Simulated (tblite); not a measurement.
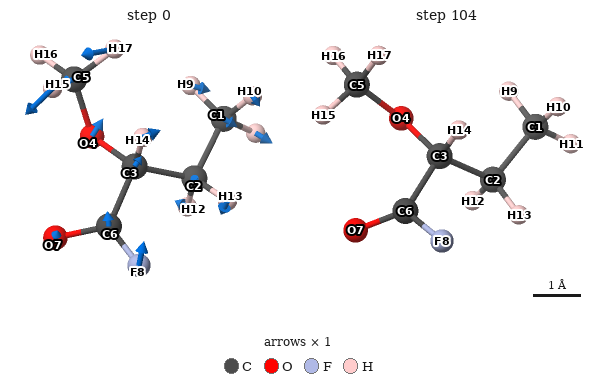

The structure of C₅H₉FO₂ before (left) and after (right) a relaxation, at one scale. The blue arrows give the displacements, at their true length.

A ball-and-stick model, seen at a tilt.

All numbers below come from tblite, GFN2-xTB geometry optimisation, gas phase. 

**Describe what moved and what it gained.**

After 104 geometry steps the energy has fallen by 75.4 kJ/mol. The atom that moves furthest after the best rigid fit is H17 (1.05 Å). By element the largest moves are H 1.05 Å, F 0.55 Å, O 0.46 Å, C 0.38 Å. Near-neighbour distances that change, for instance: C6–O7 1.241 → 1.177 Å, C1–H11 1.127 → 1.087 Å, C6–F8 1.341 → 1.373 Å, C2–H13 1.116 → 1.091 Å. Among the angles between lasting bonds that change: C3–C6–O7 114.8° → 131.1°, C3–C6–F8 124.4° → 109.7°, C3–C2–H12 113.1° → 107.6°. Groups turn about C3–O4 by about 50°.
